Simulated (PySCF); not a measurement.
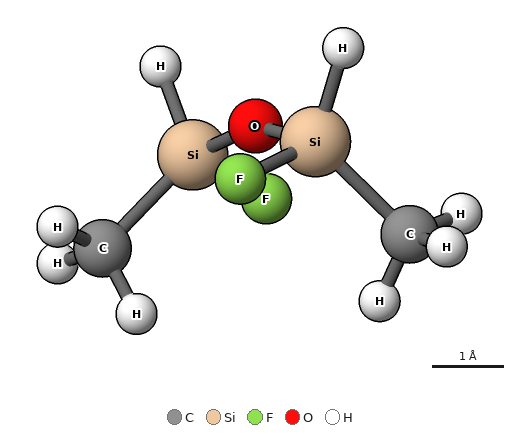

Fig. 1: The starting structure (ball-and-stick view, seen at a tilt).

C$_{2}$H$_{8}$F$_{2}$OSi$_{2}$: geometry relaxation (part 1 of 2)

- system: C$_{2}$H$_{8}$F$_{2}$OSi$_{2}$
- method: PBE0-D3(BJ)/def2-SVP geometry optimisation from a GFN2-xTB Hessian, gas phase (PySCF 2.14.0)

**What the program printed**
```
step      E/eV     max force
  0    -25418.15889   1.0882
  1    -25418.31521   0.5513
  2    -25418.32311   0.3122
  3    -25418.32354   0.3622
  4    -25418.32160   0.2891
  5    -25418.33026   0.0686
  6    -25418.33257   0.1227
  7    -25418.33394   0.1942
  8    -25418.33791   0.1602
  9    -25418.33982   0.1855
 10    -25418.32089   0.7896
 11    -25418.34204   0.0818
 12    -25418.34190   0.0946
 13    -25418.34415   0.0894
 14    -25418.34492   0.1662
 15    -25418.34620   0.0649
 16    -25418.34750   0.0871
 17    -25418.34969   0.0864
 18    -25418.35133   0.1050
 19    -25418.35224   0.1224
 20    -25418.34967   0.3322
 21    -25418.34859   0.3791
 22    -25418.35309   0.1111
 23    -25418.35366   0.0644
 24    -25418.35457   0.0657
 25    -25418.35534   0.0960
 26    -25418.35586   0.1020
 27    -25418.35675   0.0459
 28    -25418.35734   0.0579
 29    -25418.35713   0.1023
 30    -25418.35756   0.0989
 31    -25418.35689   0.1530
 32    -25418.35799   0.0576
 33    -25418.35813   0.0374
 34    -25418.35787   0.0699
 35    -25418.35804   0.0680
 36    -25418.35807   0.0708
 37    -25418.35819   0.0567
 38    -25418.35834   0.0375
 39    -25418.35844   0.1276
 40    -25418.35874   0.1229
 41    -25418.35675   0.1485
 42    -25418.35773   0.2228
 43    -25418.35966   0.0794
 44    -25418.35959   0.0523
 45    -25418.35973   0.0177
```

**Trajectory as extended XYZ (Å, eV, eV/Å), 32 of the 46 frames kept, from step=0 to step=45**
```
15
Properties=species:S:1:pos:R:3:forces:R:3 step=0 energy=-25418.15889
C    -2.4172   -0.4872   -0.3763    0.4700   0.7270   0.5000
Si   -1.4094    0.8943    0.4204   -0.5800  -0.4680  -0.7930
F    -1.0836    1.9961   -0.7127   -0.0890   0.3280  -0.4500
O     0.0300    0.3807    0.9431   -0.0240   0.0920   0.2300
Si    1.4736   -0.3406    0.8640    0.4990  -0.2830  -0.9210
C     2.3540   -0.0052   -0.7705   -0.3870  -0.1150   0.9070
F     1.1622   -1.9212    0.9508    0.0810  -0.5650  -0.0540
H    -1.8739   -0.9434   -1.2013    0.3320  -0.0980  -0.3240
H    -2.6451   -1.2732    0.3374   -0.0730  -0.3570   0.4070
H    -3.3584   -0.1131   -0.7686   -0.4400   0.2420  -0.1710
H    -1.9879    1.6177    1.5351   -0.5750   0.2170   0.4640
H     2.1455    0.0110    2.0989    0.6150   0.1990   0.4300
H     2.4521    1.0604   -0.9551    0.0160   0.5430  -0.0230
H     3.3508   -0.4364   -0.7810    0.4780  -0.2400   0.0540
H     1.8029   -0.4320   -1.6061   -0.3250  -0.2230  -0.2560
15
Properties=species:S:1:pos:R:3:forces:R:3 step=1 energy=-25418.31521
C    -2.3722   -0.4857   -0.3441    0.1440   0.2330   0.1220
Si   -1.4119    0.9439    0.3802   -0.3960  -0.3000  -0.2390
F    -1.1403    2.0226   -0.8021    0.0280   0.0330  -0.0350
O     0.0403    0.4493    0.9514    0.0880   0.0070   0.1230
Si    1.4517   -0.3813    0.8582    0.2940   0.0800  -0.4000
C     2.3400   -0.0029   -0.7397   -0.1650  -0.0720   0.1790
F     1.1050   -1.9670    0.8848   -0.0420  -0.0560   0.0060
H    -1.8242   -0.9323   -1.1838    0.0960  -0.0260  -0.0950
H    -2.5377   -1.2756    0.4010    0.0200  -0.0290   0.1050
H    -3.3528   -0.1630   -0.7190   -0.0710   0.0750  -0.0160
H    -2.1159    1.6550    1.4664   -0.0570   0.0640   0.0740
H     2.2429   -0.0837    2.0696    0.0460   0.0020   0.0950
H     2.4897    1.0785   -0.8661   -0.0160   0.0740   0.0500
H     3.3240   -0.4887   -0.7772    0.0820  -0.0650   0.0330
H     1.7570   -0.3609   -1.6017   -0.0500  -0.0200  -0.0020
15
Properties=species:S:1:pos:R:3:forces:R:3 step=3 energy=-25418.32354
C    -2.2904   -0.4860   -0.3511   -0.0120  -0.1210  -0.0570
Si   -1.3929    0.9490    0.3883    0.2000   0.1440   0.2010
F    -1.0511    1.9997   -0.8071   -0.0130  -0.0250   0.0290
O     0.0474    0.4933    1.0686    0.0060  -0.1000  -0.1480
Si    1.4382   -0.3843    0.8649   -0.2100  -0.0350   0.2930
C     2.2550   -0.0025   -0.7472    0.0590   0.0510   0.0320
F     1.0228   -1.9624    0.8608    0.0470   0.1610   0.0000
H    -1.7076   -0.9270   -1.1779   -0.0340   0.0360   0.0610
H    -2.4545   -1.2712    0.4036   -0.0050   0.0120  -0.0160
H    -3.2693   -0.1749   -0.7498    0.0300  -0.0100   0.0130
H    -2.1662    1.6947    1.4233    0.0820  -0.0930  -0.1250
H     2.2933   -0.1573    2.0678   -0.1090  -0.0260  -0.1740
H     2.3362    1.0835   -0.8901    0.0110   0.0850  -0.0080
H     3.2642   -0.4348   -0.7959    0.0470  -0.0370   0.0070
H     1.6705   -0.4117   -1.5802   -0.0970  -0.0420  -0.1080
15
Properties=species:S:1:pos:R:3:forces:R:3 step=4 energy=-25418.32160
C    -2.3454   -0.4764   -0.3573   -0.0300  -0.0920  -0.1490
Si   -1.3953    0.9176    0.3835    0.1480   0.0360  -0.0080
F    -1.0318    1.9816   -0.7914   -0.0070   0.0000  -0.0160
O     0.0242    0.3762    1.0147   -0.1770   0.2110   0.0880
Si    1.4659   -0.3886    0.8664    0.0630  -0.0350   0.0050
C     2.2726    0.0112   -0.7471    0.0310  -0.0090   0.0010
F     1.1605   -1.9800    0.9177    0.0000  -0.1840  -0.0330
H    -1.7526   -0.9773   -1.1426   -0.0510   0.0420   0.0800
H    -2.5939   -1.2211    0.4131   -0.0150  -0.0350   0.0030
H    -3.2798   -0.1139   -0.8109   -0.0390  -0.0280  -0.0070
H    -2.1202    1.6632    1.4357   -0.0310   0.0290   0.0430
H     2.2796   -0.0725    2.0586    0.0840   0.0360   0.0640
H     2.3867    1.0988   -0.8603    0.0160   0.0460  -0.0100
H     3.2657   -0.4555   -0.8189    0.0370  -0.0050  -0.0170
H     1.6594   -0.3554   -1.5830   -0.0280  -0.0120  -0.0420
15
Properties=species:S:1:pos:R:3:forces:R:3 step=6 energy=-25418.33257
C    -2.3111   -0.4979   -0.3360    0.0280  -0.0210  -0.0530
Si   -1.3746    0.9339    0.3723    0.0150   0.0110   0.0010
F    -0.9881    1.9441   -0.8453    0.0030  -0.0500   0.0480
O     0.0327    0.4343    1.0737   -0.0380   0.0380  -0.0010
Si    1.4402   -0.3990    0.8699    0.0360   0.0210  -0.0170
C     2.2468    0.0355   -0.7413   -0.0290  -0.0030  -0.0660
F     1.0753   -1.9835    0.8482   -0.0100  -0.0070  -0.0080
H    -1.7119   -1.0074   -1.1101   -0.0390   0.0330   0.0600
H    -2.5466   -1.2326    0.4500   -0.0010   0.0130  -0.0170
H    -3.2536   -0.1632   -0.7971    0.0100  -0.0160   0.0140
H    -2.1328    1.7224    1.3766    0.0270  -0.0160  -0.0390
H     2.2869   -0.1618    2.0648   -0.0100  -0.0060  -0.0200
H     2.3923    1.1261   -0.8190    0.0010  -0.0760   0.0050
H     3.2271   -0.4595   -0.8402   -0.0570   0.0390  -0.0030
H     1.6131   -0.2835   -1.5884    0.0660   0.0410   0.0950
15
Properties=species:S:1:pos:R:3:forces:R:3 step=7 energy=-25418.33394
C    -2.3108   -0.5034   -0.3276   -0.0060   0.0100   0.0150
Si   -1.3584    0.9288    0.3596    0.0520   0.0450  -0.0350
F    -0.9266    1.8991   -0.8806   -0.0220  -0.1250   0.1470
O     0.0265    0.4148    1.0997   -0.1130   0.0900  -0.0250
Si    1.4364   -0.4089    0.8759    0.0540   0.0100  -0.0680
C     2.2304    0.0565   -0.7344   -0.0220  -0.0070  -0.0890
F     1.0771   -1.9942    0.8305   -0.0080  -0.0070  -0.0090
H    -1.7240   -1.0150   -1.1061    0.0020  -0.0130   0.0020
H    -2.5382   -1.2350    0.4643    0.0120   0.0310  -0.0220
H    -3.2590   -0.1695   -0.7760   -0.0040  -0.0030  -0.0040
H    -2.1190    1.7584    1.3303    0.0510  -0.0250  -0.0570
H     2.2876   -0.1881    2.0686    0.0070  -0.0020   0.0050
H     2.3820    1.1491   -0.7903   -0.0060  -0.1260   0.0050
H     3.2070   -0.4444   -0.8533   -0.0960   0.0680  -0.0010
H     1.5847   -0.2402   -1.5826    0.1000   0.0550   0.1360
15
Properties=species:S:1:pos:R:3:forces:R:3 step=9 energy=-25418.33982
C    -2.2914   -0.5172   -0.3069   -0.0750  -0.1270   0.0180
Si   -1.3221    0.9159    0.3511    0.0540   0.0830  -0.0110
F    -0.8072    1.8017   -0.9200   -0.0350  -0.0780   0.1200
O     0.0214    0.4082    1.1733   -0.0330   0.0090  -0.0920
Si    1.4211   -0.4220    0.8772   -0.0130  -0.0140   0.0110
C     2.1843    0.1024   -0.7272    0.0470  -0.0100   0.0180
F     1.0371   -1.9995    0.7607   -0.0020   0.0310  -0.0050
H    -1.6859   -1.0859   -1.0354   -0.0840   0.0560   0.0780
H    -2.5744   -1.2060    0.5112    0.0450   0.1190  -0.1350
H    -3.2137   -0.1740   -0.8089    0.1160  -0.0530   0.0420
H    -2.0912    1.8228    1.2414    0.0390  -0.0380  -0.0340
H     2.2987   -0.2726    2.0624   -0.0050   0.0070  -0.0050
H     2.3295    1.1936   -0.7556   -0.0060  -0.0220   0.0080
H     3.1606   -0.3865   -0.8772   -0.0430   0.0230  -0.0020
H     1.5289   -0.1728   -1.5678   -0.0060   0.0130  -0.0110
15
Properties=species:S:1:pos:R:3:forces:R:3 step=10 energy=-25418.32089
C    -2.2901   -0.5219   -0.3001    0.0120   0.0290   0.0590
Si   -1.3391    0.9205    0.3582   -0.3280  -0.2390   0.2040
F    -0.8883    1.8203   -0.8949    0.2250   0.4180  -0.6310
O     0.0339    0.4666    1.1336    0.3520  -0.2070   0.1400
Si    1.4140   -0.4025    0.8554   -0.1160  -0.0590   0.2780
C     2.2184    0.0871   -0.7262    0.0340   0.0840   0.0940
F     0.9713   -1.9637    0.7413    0.0080  -0.0280  -0.0390
H    -1.6961   -1.0653   -1.0456    0.0740  -0.0570  -0.0990
H    -2.5383   -1.2253    0.5029   -0.0480  -0.1030   0.1300
H    -3.2260   -0.1954   -0.7742   -0.0450   0.0370  -0.0360
H    -2.0997    1.7991    1.2576   -0.1630   0.1050   0.1990
H     2.2825   -0.2845    2.0520   -0.0220   0.0280  -0.0100
H     2.3815    1.1692   -0.7656    0.0000   0.1980   0.0100
H     3.1868   -0.4069   -0.8452    0.2000  -0.1420  -0.0300
H     1.5847   -0.1890   -1.5711   -0.1830  -0.0640  -0.2680
15
Properties=species:S:1:pos:R:3:forces:R:3 step=12 energy=-25418.34190
C    -2.3189   -0.5212   -0.2945    0.0480   0.0520  -0.0050
Si   -1.3284    0.9082    0.3381   -0.0080   0.0130   0.0250
F    -0.8190    1.7801   -0.9388   -0.0110   0.0040  -0.0150
O     0.0210    0.3999    1.1426   -0.0350   0.0310  -0.0080
Si    1.4259   -0.4218    0.8676    0.0220   0.0200   0.0150
C     2.2147    0.1091   -0.7197   -0.0180   0.0080  -0.0430
F     1.0440   -1.9960    0.7459   -0.0100  -0.0860  -0.0200
H    -1.7402   -1.0862   -1.0383    0.0470  -0.0510  -0.0450
H    -2.5808   -1.2067    0.5222   -0.0200  -0.0480   0.0790
H    -3.2473   -0.1787   -0.7712   -0.0680   0.0320  -0.0370
H    -2.0804    1.8235    1.2290    0.0080   0.0030   0.0070
H     2.2830   -0.2696    2.0647    0.0250   0.0070   0.0290
H     2.3802    1.1973   -0.7259    0.0070  -0.0020   0.0030
H     3.1813   -0.3949   -0.8718    0.0010   0.0030   0.0000
H     1.5605   -0.1350   -1.5718    0.0110   0.0120   0.0140
15
Properties=species:S:1:pos:R:3:forces:R:3 step=13 energy=-25418.34415
C    -2.3284   -0.5296   -0.2766    0.0400  -0.0260  -0.0070
Si   -1.3288    0.9074    0.3290   -0.0640  -0.0480   0.0400
F    -0.8286    1.7623   -0.9603    0.0190   0.0300  -0.0700
O     0.0228    0.4050    1.1314    0.0130   0.0000   0.0070
Si    1.4221   -0.4266    0.8556    0.0240  -0.0430   0.0050
C     2.2307    0.1257   -0.7157   -0.0320   0.0260  -0.0300
F     1.0277   -1.9979    0.6991    0.0040   0.0200  -0.0070
H    -1.7427   -1.1317   -0.9907   -0.0170   0.0160   0.0410
H    -2.6192   -1.1837    0.5611    0.0110   0.0330  -0.0300
H    -3.2418   -0.1860   -0.7852   -0.0170  -0.0030  -0.0020
H    -2.0692    1.8369    1.2126   -0.0140   0.0140   0.0230
H     2.2689   -0.3033    2.0654    0.0060  -0.0020   0.0030
H     2.4096    1.2126   -0.7019   -0.0020  -0.0330   0.0070
H     3.1923   -0.3869   -0.8687    0.0120  -0.0010  -0.0030
H     1.5803   -0.0964   -1.5772    0.0170   0.0170   0.0240
15
Properties=species:S:1:pos:R:3:forces:R:3 step=15 energy=-25418.34620
C    -2.3408   -0.5375   -0.2548   -0.0140  -0.0240  -0.0190
Si   -1.3314    0.9056    0.3173   -0.0160  -0.0410  -0.0290
F    -0.8388    1.7260   -0.9990    0.0140   0.0240  -0.0200
O     0.0246    0.4087    1.1162    0.0440  -0.0300   0.0180
Si    1.4186   -0.4356    0.8425   -0.0050   0.0000  -0.0090
C     2.2486    0.1455   -0.7082   -0.0010   0.0010  -0.0140
F     1.0091   -1.9993    0.6470    0.0040   0.0430   0.0050
H    -1.7506   -1.1683   -0.9406   -0.0280   0.0320   0.0490
H    -2.6484   -1.1612    0.6000    0.0040   0.0240  -0.0360
H    -3.2454   -0.2009   -0.7869    0.0320  -0.0220   0.0270
H    -2.0526    1.8604    1.1894   -0.0220   0.0140   0.0180
H     2.2526   -0.3444    2.0658   -0.0120  -0.0110  -0.0210
H     2.4448    1.2286   -0.6626   -0.0040  -0.0350   0.0070
H     3.2041   -0.3778   -0.8683   -0.0100   0.0110  -0.0020
H     1.6011   -0.0419   -1.5799    0.0140   0.0150   0.0250
15
Properties=species:S:1:pos:R:3:forces:R:3 step=16 energy=-25418.34750
C    -2.3668   -0.5448   -0.2339    0.0600  -0.0150   0.0370
Si   -1.3323    0.8979    0.2975   -0.0540  -0.0360   0.0580
F    -0.8372    1.6941   -1.0319    0.0100   0.0080  -0.0480
O     0.0233    0.3995    1.0976    0.0010   0.0050  -0.0060
Si    1.4194   -0.4405    0.8276    0.0050  -0.0260  -0.0100
C     2.2761    0.1646   -0.6995   -0.0390   0.0600  -0.0220
F     1.0063   -1.9995    0.6017    0.0120   0.0410  -0.0010
H    -1.7911   -1.1976   -0.9093   -0.0080   0.0030   0.0210
H    -2.6758   -1.1457    0.6370    0.0230   0.0370  -0.0360
H    -3.2706   -0.2102   -0.7629   -0.0380   0.0130  -0.0240
H    -2.0403    1.8765    1.1577    0.0040  -0.0080  -0.0010
H     2.2349   -0.3723    2.0641    0.0000  -0.0100  -0.0120
H     2.4907    1.2442   -0.6234   -0.0190  -0.0850   0.0020
H     3.2248   -0.3692   -0.8609    0.0060  -0.0040  -0.0100
H     1.6342    0.0110   -1.5831    0.0390   0.0180   0.0500
15
Properties=species:S:1:pos:R:3:forces:R:3 step=17 energy=-25418.34969
C    -2.3899   -0.5560   -0.1983    0.0500  -0.0400   0.0300
Si   -1.3360    0.8936    0.2727   -0.0060  -0.0380   0.0460
F    -0.8469    1.6407   -1.0892   -0.0110  -0.0100   0.0010
O     0.0256    0.4046    1.0719   -0.0130   0.0080  -0.0190
Si    1.4141   -0.4498    0.8036   -0.0040  -0.0470   0.0020
C     2.3098    0.1942   -0.6855   -0.0320   0.0230  -0.0260
F     0.9769   -1.9939    0.5165    0.0280   0.0800   0.0170
H    -1.8155   -1.2496   -0.8345   -0.0270   0.0260   0.0320
H    -2.7138   -1.1105    0.6988    0.0270   0.0540  -0.0600
H    -3.2855   -0.2357   -0.7517   -0.0070   0.0030  -0.0050
H    -2.0222    1.9046    1.1143    0.0130  -0.0070  -0.0220
H     2.2059   -0.4374    2.0603   -0.0290  -0.0110  -0.0550
H     2.5496    1.2632   -0.5612   -0.0160  -0.0590   0.0040
H     3.2488   -0.3550   -0.8575   -0.0240   0.0050  -0.0060
H     1.6746    0.0949   -1.5821    0.0500   0.0130   0.0620
15
Properties=species:S:1:pos:R:3:forces:R:3 step=19 energy=-25418.35224
C    -2.3943   -0.5675   -0.1612   -0.0520  -0.1100  -0.0130
Si   -1.3369    0.8913    0.2500    0.0650  -0.0070   0.0040
F    -0.8556    1.5845   -1.1438   -0.0090   0.0090   0.0160
O     0.0302    0.4232    1.0532    0.0070  -0.0160  -0.0100
Si    1.4006   -0.4594    0.7751   -0.0310   0.0080   0.0410
C     2.3316    0.2217   -0.6703    0.0460  -0.0780   0.0300
F     0.9286   -1.9779    0.4239    0.0010   0.0120   0.0050
H    -1.8110   -1.3057   -0.7385   -0.0590   0.0630   0.0390
H    -2.7412   -1.0619    0.7622    0.0140   0.0390  -0.0730
H    -3.2773   -0.2712   -0.7523    0.0710  -0.0350   0.0430
H    -2.0112    1.9316    1.0613    0.0010   0.0270  -0.0060
H     2.1731   -0.5169    2.0404   -0.0190  -0.0050  -0.0180
H     2.5979    1.2712   -0.4877    0.0280   0.0960   0.0150
H     3.2568   -0.3425   -0.8631   -0.0160  -0.0070   0.0030
H     1.7042    0.1874   -1.5710   -0.0480   0.0040  -0.0770
15
Properties=species:S:1:pos:R:3:forces:R:3 step=20 energy=-25418.34967
C    -2.4080   -0.5872   -0.1211    0.0390  -0.0760   0.0990
Si   -1.3365    0.8864    0.2168    0.0010  -0.1630  -0.0200
F    -0.8730    1.5244   -1.2090    0.0140   0.0040   0.0250
O     0.0328    0.4446    1.0319    0.0220  -0.0330  -0.0490
Si    1.3864   -0.4618    0.7471   -0.0530  -0.0980  -0.0220
C     2.3660    0.2542   -0.6517    0.0210   0.1550  -0.1650
F     0.8803   -1.9575    0.3246    0.0720   0.1920   0.0460
H    -1.8389   -1.3623   -0.6627   -0.0330   0.0750   0.0530
H    -2.7585   -1.0272    0.8305    0.0410   0.0510  -0.1280
H    -3.2881   -0.3125   -0.7210   -0.0210  -0.0010  -0.0100
H    -1.9914    1.9541    0.9977   -0.0610   0.1110   0.0300
H     2.1295   -0.5866    2.0261   -0.0230  -0.0170  -0.0390
H     2.6968    1.2834   -0.3993   -0.0840  -0.2810  -0.0710
H     3.2611   -0.3580   -0.8662   -0.1350   0.1030  -0.0110
H     1.7373    0.3140   -1.5655    0.2030  -0.0230   0.2620
15
Properties=species:S:1:pos:R:3:forces:R:3 step=22 energy=-25418.35309
C    -2.4006   -0.5708   -0.1584   -0.0200  -0.0430   0.0030
Si   -1.3365    0.8855    0.2473   -0.0020   0.0250   0.0360
F    -0.8532    1.5749   -1.1459    0.0090   0.0150  -0.0440
O     0.0279    0.4163    1.0515   -0.0100   0.0090   0.0120
Si    1.4016   -0.4578    0.7738    0.0140   0.0650   0.0090
C     2.3355    0.2258   -0.6685    0.0240  -0.0050  -0.0370
F     0.9383   -1.9754    0.4228   -0.0360  -0.1010  -0.0290
H    -1.8239   -1.3093   -0.7381   -0.0230   0.0170   0.0110
H    -2.7474   -1.0626    0.7643    0.0070   0.0100  -0.0180
H    -3.2837   -0.2716   -0.7444    0.0220  -0.0120   0.0020
H    -2.0060    1.9369    1.0504    0.0030  -0.0040  -0.0010
H     2.1694   -0.5140    2.0375    0.0250  -0.0010   0.0440
H     2.6183    1.2721   -0.4750    0.0100   0.0000  -0.0070
H     3.2519   -0.3523   -0.8681   -0.0380   0.0210   0.0030
H     1.7040    0.2103   -1.5709    0.0150   0.0050   0.0150
15
Properties=species:S:1:pos:R:3:forces:R:3 step=23 energy=-25418.35366
C    -2.3972   -0.5761   -0.1485    0.0150   0.0350  -0.0050
Si   -1.3335    0.8885    0.2406   -0.0490   0.0150   0.0390
F    -0.8497    1.5641   -1.1598    0.0110  -0.0010  -0.0310
O     0.0284    0.4238    1.0524    0.0030   0.0010   0.0040
Si    1.3955   -0.4606    0.7702   -0.0030  -0.0270  -0.0160
C     2.3372    0.2336   -0.6647   -0.0040  -0.0040   0.0100
F     0.9175   -1.9731    0.3966    0.0120   0.0420   0.0070
H    -1.8226   -1.3170   -0.7251    0.0130  -0.0070  -0.0020
H    -2.7371   -1.0610    0.7788   -0.0090  -0.0060   0.0200
H    -3.2824   -0.2859   -0.7338   -0.0120   0.0040  -0.0070
H    -2.0020    1.9537    1.0303    0.0180  -0.0430  -0.0160
H     2.1583   -0.5402    2.0393   -0.0030  -0.0010  -0.0120
H     2.6252    1.2771   -0.4625    0.0030  -0.0120  -0.0010
H     3.2500   -0.3469   -0.8672    0.0000   0.0000  -0.0050
H     1.7081    0.2282   -1.5686    0.0030   0.0040   0.0140
```

Cost: the PySCF run behind this (15 atoms in its input) needed 7.1 min of wall time on one thread of Arm Neoverse V1, with a peak memory of 0.6 GiB. The host was shared with other jobs.
